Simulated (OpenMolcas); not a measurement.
# OH− (SMILES [OH-]), step by step

We compute a series of 9 runs (HF/3-21G, CASSCF(8,5)/3-21G, CASPT2(8,5)/3-21G, CASPT2[IPEA 0](8,5)/3-21G, SC-NEVPT2(8,5)/3-21G, PC-NEVPT2(8,5)/3-21G, MC-PDFT[tPBE](8,5)/3-21G, MRCI(8,5)/3-21G, and more) of OH−. 

The calculation is run with OpenMolcas 26.06.

**1. Starting point**

OH−: 2 atoms, total charge -1, spin state singlet. As SMILES, `[OH-]`. The O1–H2 distance was set to 1.686 Å, away from the relaxed value.

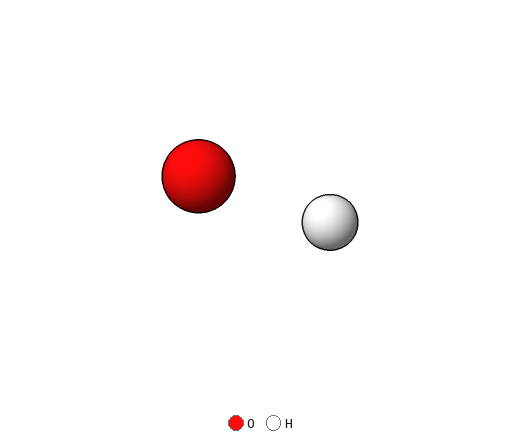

The structure, seen from a chosen angle (oxygen red, hydrogen white).

**2. The energy at HF/3-21G (run 1)**

step1.inp reads:

```
&GATEWAY
  BasLib=$CurrDir
  BasisSet
  O.3-21G....
  O1 1.029491 -0.329497 0.531245 angstrom
  End of Basis
  BasisSet
  H.3-21G....
  H2 -0.411800 0.131800 -0.212500 angstrom
  End of Basis

&SEWARD

&SCF
  Charge=-1
  PrOrbitals=1 1
```

The basis set 3-21G is read from a file made from the Basis Set Exchange's data (not shown).

Command:

```sh
export MOLCAS_MEM=1860
pymolcas step1.inp > step1.log
```

The log of the run:

```text
--- Start Module: gateway ---
[...]
--- Stop Module: gateway /rc=_RC_ALL_IS_WELL_ ---
--- Start Module: seward ---
[...]
      Basis functions           11
--- Stop Module: seward /rc=_RC_ALL_IS_WELL_ ---
--- Start Module: scf ---
[...]
       Convergence after  13 Iterations
[...]
::    Total SCF energy                                -74.7941127224
[...]
      Total spin, S                                     0.0000000000
[...]
      Total electronic charge=   10.000000
      Total            charge=   -1.000000
[...]
      Dipole Moment (debye):
      Origin of the operator (angstrom)=    0.9441   -0.3022    0.4872
                   X=  2.4582E+00               Y= -7.8675E-01               Z=  1.2685E+00           Total=  2.8759E+00
      Center of Charge (angstrom)
[...]
--- Stop Module: scf /rc=_RC_ALL_IS_WELL_ ---
[...]
```

Wall time 1.4 s (1 thread of Arm Neoverse V2, shared host); peak memory 0.37 GiB.

**3. A single-point energy at CASSCF(8,5)/3-21G (run 2)**

step2.input reads:

```
>>> EXPORT MOLCAS_PRINT=2

&GATEWAY
 BasLib=$CurrDir
 BasisSet
 O.3-21G....
 O1 1.029491 -0.329497 0.531245 angstrom
 End of Basis
 BasisSet
 H.3-21G....
 H2 -0.411800 0.131800 -0.212500 angstrom
 End of Basis

&SEWARD

&RASSCF
 FileOrb=$CurrDir/step1.ScfOrb
 Spin=1
 Nactel=8 0 0
 Inactive=1
 Ras2=5
 OrbListing=Nothing
```

The basis set 3-21G is read from a file made from the Basis Set Exchange's data (not shown).

Command:

```sh
export MOLCAS_MEM=1860
pymolcas step2.input > step2.log
```

The log of the run:

```text
--- Start Module: gateway ---
[...]
--- Stop Module: gateway /rc=_RC_ALL_IS_WELL_ ---
--- Start Module: seward ---
[...]
      Basis functions           11
--- Stop Module: seward /rc=_RC_ALL_IS_WELL_ ---
--- Start Module: rasscf ---
[...]
      Number of active orbitals                  5
[...]
      Spin quantum number                      0.0
[...]
      Active orbitals                            5
[...]
      Number of CSFs                            15
[...]
      Number of root(s) required                 1
[...]
      Convergence after  8 iterations
[...]
      printout of CI-coefficients larger than  0.05 for root  1
      energy=     -74.846752
      conf/sym  11111     Coeff  Weight
             1  22220  -0.95879 0.91928
             4  22202   0.27732 0.07691
      Natural orbitals and occupation numbers for root  1
      sym 1:   1.997498   1.997442   1.997442   1.846186   0.161432
      ************************************************************************************************************************
      *                                                    Final results                                                     *
[...]
::    RASSCF root number  1 Total energy:    -74.84675215
[...]
      Total electronic charge=   10.000000
      Total            charge=   -1.000000
[...]
      Dipole Moment (debye):
      Origin of the operator (angstrom)=    0.9441   -0.3022    0.4872
                   X=  1.2290E+00               Y= -3.9334E-01               Z=  6.3419E-01           Total=  1.4378E+00
      Center of Charge (angstrom)
[...]
--- Stop Module: rasscf /rc=_RC_ALL_IS_WELL_ ---
[...]
```

Run time: 1.4 s. Hardware: 1 thread of Arm Neoverse V2, shared host; peak memory 0.37 GiB.

Runs 3 to 7 aren't shown in full; the table further down has their settings and results.

**4. A single-point energy at MRCI(8,5)/3-21G (run 8)**

step8.input reads:

```
* HO MRCI
&GATEWAY
BasLib
$CurrDir
BasisSet
O.3-21G....
O1 1.029491 -0.329497 0.531245 angstrom
End of Basis
BasisSet
H.3-21G....
H2 -0.411800 0.131800 -0.212500 angstrom
End of Basis
&SEWARD
&RASSCF
FileOrb
$CurrDir/step2.RasOrb
Spin
1
Nactel
8 0 0
Inactive
1
Ras2
5
OrbListing
Nothing
&MOTRA
LumOrb
Frozen
1
&GUGA
Electrons
8
Spin
1
Inactive
0
Active
5
CIAll
1
&MRCI
SDCI
```

The basis set 3-21G is read from a file made from the Basis Set Exchange's data (not shown).

Command:

```sh
export MOLCAS_MEM=1860
pymolcas step8.input > step8.log
```

The log of the run:

```text
--- Start Module: gateway ---
[...]
--- Stop Module: gateway /rc=_RC_ALL_IS_WELL_ ---
[...]
      Basis functions           11
[...]
      Number of active orbitals                  5
[...]
      Spin quantum number                      0.0
[...]
      Active orbitals                            5
[...]
      Number of CSFs                            15
[...]
      Number of root(s) required                 1
[...]
      Convergence after  4 iterations
[...]
      printout of CI-coefficients larger than  0.05 for root  1
      energy=     -74.846752
      conf/sym  11111     Coeff  Weight
             1  22220  -0.95879 0.91928
             4  22202   0.27732 0.07691
      Natural orbitals and occupation numbers for root  1
      sym 1:   1.997498   1.997442   1.997442   1.846186   0.161432
      ************************************************************************************************************************
      *                                                    Final results                                                     *
[...]
::    RASSCF root number  1 Total energy:    -74.84675215
[...]
      Dipole Moment (debye):
      Origin of the operator (angstrom)=    0.9441   -0.3022    0.4872
                   X=  1.2290E+00               Y= -3.9334E-01               Z=  6.3419E-01           Total=  1.4378E+00
      Center of Charge (angstrom)
[...]
      *** WARNING: Default frozen orbitals is overwritten by user input.
      *** Default values:   1
[...]
--- Start Module: guga ---
[...]
--- Stop Module: guga /rc=_RC_ALL_IS_WELL_ ---
--- Start Module: mrci ---
[...]
       (But an ACPF correction will be computed)
       USE THE DEFAULT ACPF G-VALUE GFAC=  0.25000000000000000
[...]
                      CI ENERGY:   -74.92934001
[...]
                ACPF CORRECTION:    -0.00118819
[...]
      Total electronic charge=   10.000000
      Total            charge=   -1.000000
[...]
     ACPF CORRECTION:     -0.00118819
[...]
  CI State   1     Total energy:    -74.92934001     QDav:     -0.00159189     QACPF:     -0.00118819
[...]
--- Stop Module: mrci /rc=_RC_ALL_IS_WELL_ ---
[...]
```

It took 1.6 s on 1 thread of Arm Neoverse V2, shared host; peak memory 0.37 GiB.

**5. The energy at MRACPF(8,5)/3-21G (run 9)**

step9.input reads:

```
&gateway
  baslib = $CurrDir
  basisset
  O.3-21G....
  O1 1.029491 -0.329497 0.531245 angstrom
  End of Basis
  basisset
  H.3-21G....
  H2 -0.411800 0.131800 -0.212500 angstrom
  End of Basis

&seward

&rasscf
  fileorb = $CurrDir/step2.RasOrb
  spin = 1
  nactel = 8 0 0
  inactive = 1
  ras2 = 5
  orblisting = Nothing

&motra
  lumorb
  frozen = 1

&guga
  electrons = 8
  spin = 1
  inactive = 0
  active = 5
  ciall = 1

&mrci
  acpf
```

The basis set 3-21G is read from a file made from the Basis Set Exchange's data (not shown).

Command:

```sh
export MOLCAS_MEM=1860
pymolcas step9.input > step9.log
```

The log of the run:

```text
--- Start Module: gateway ---
[...]
--- Stop Module: gateway /rc=_RC_ALL_IS_WELL_ ---
[...]
      Basis functions           11
[...]
      Number of active orbitals                  5
[...]
      Spin quantum number                      0.0
[...]
      Active orbitals                            5
[...]
      Number of CSFs                            15
[...]
      Number of root(s) required                 1
[...]
      Convergence after  4 iterations
[...]
      printout of CI-coefficients larger than  0.05 for root  1
      energy=     -74.846752
      conf/sym  11111     Coeff  Weight
             1  22220  -0.95879 0.91928
             4  22202   0.27732 0.07691
      Natural orbitals and occupation numbers for root  1
      sym 1:   1.997498   1.997442   1.997442   1.846186   0.161432
      ************************************************************************************************************************
      *                                                    Final results                                                     *
[...]
::    RASSCF root number  1 Total energy:    -74.84675215
[...]
      Dipole Moment (debye):
      Origin of the operator (angstrom)=    0.9441   -0.3022    0.4872
                   X=  1.2290E+00               Y= -3.9334E-01               Z=  6.3419E-01           Total=  1.4378E+00
      Center of Charge (angstrom)
[...]
      *** WARNING: Default frozen orbitals is overwritten by user input.
      *** Default values:   1
[...]
--- Start Module: guga ---
[...]
--- Stop Module: guga /rc=_RC_ALL_IS_WELL_ ---
--- Start Module: mrci ---
[...]
       USE THE DEFAULT ACPF G-VALUE GFAC=  0.25000000000000000
[...]
    MR ACPF CALCULATION.
[...]
            REFERENCE CI ENERGY:   -74.84675215
[...]
        ACPF CORRELATION ENERGY:    -0.08379541
                    ACPF ENERGY:   -74.93054756
[...]
      Total electronic charge=   10.000000
      Total            charge=   -1.000000
[...]
  ACPF State   1     Total energy:    -74.93054756
[...]
--- Stop Module: mrci /rc=_RC_ALL_IS_WELL_ ---
[...]
```

Run time: 1.6 s. Hardware: 1 thread of Arm Neoverse V2, shared host; peak memory 0.37 GiB.

**6. Overview of the runs**

```
run                      level   active rule  inactive  energy (Eh)  wall time
  1                   HF/3-21G             –         –   -74.794113      1.4 s
  2          CASSCF(8,5)/3-21G  full valence         1   -74.846752      1.4 s
  3          CASPT2(8,5)/3-21G  full valence         1   -74.926104      1.5 s
  4  CASPT2[IPEA 0](8,5)/3-21G  full valence         1   -74.926746      1.5 s
  5       SC-NEVPT2(8,5)/3-21G  full valence         1   -74.917819      1.5 s
  6       PC-NEVPT2(8,5)/3-21G  full valence         1   -74.918183      1.5 s
  7   MC-PDFT[tPBE](8,5)/3-21G  full valence         1   -75.092419      1.6 s
  8            MRCI(8,5)/3-21G  full valence         1   -74.929340      1.6 s
  9          MRACPF(8,5)/3-21G  full valence         1   -74.930548      1.6 s
```

**7. Outcome**

| quantity | value |
| --- | --- |
| run 9, MRACPF(8,5)/3-21G: total energy | -74.93055 Eh |

In words: Below the HF energy at the same shape and in the same basis (3-21G): CASSCF(8,5) -52.6 mEh; CASPT2(8,5) -132.0 mEh; CASPT2[IPEA 0](8,5) -132.6 mEh; SC-NEVPT2(8,5) -123.7 mEh; PC-NEVPT2(8,5) -124.1 mEh; MRCI(8,5) -135.2 mEh. Active-space methods hold only the correlation inside their space unless a perturbation or CI step follows. All runs together took 14 s, the longest 1.6 s.
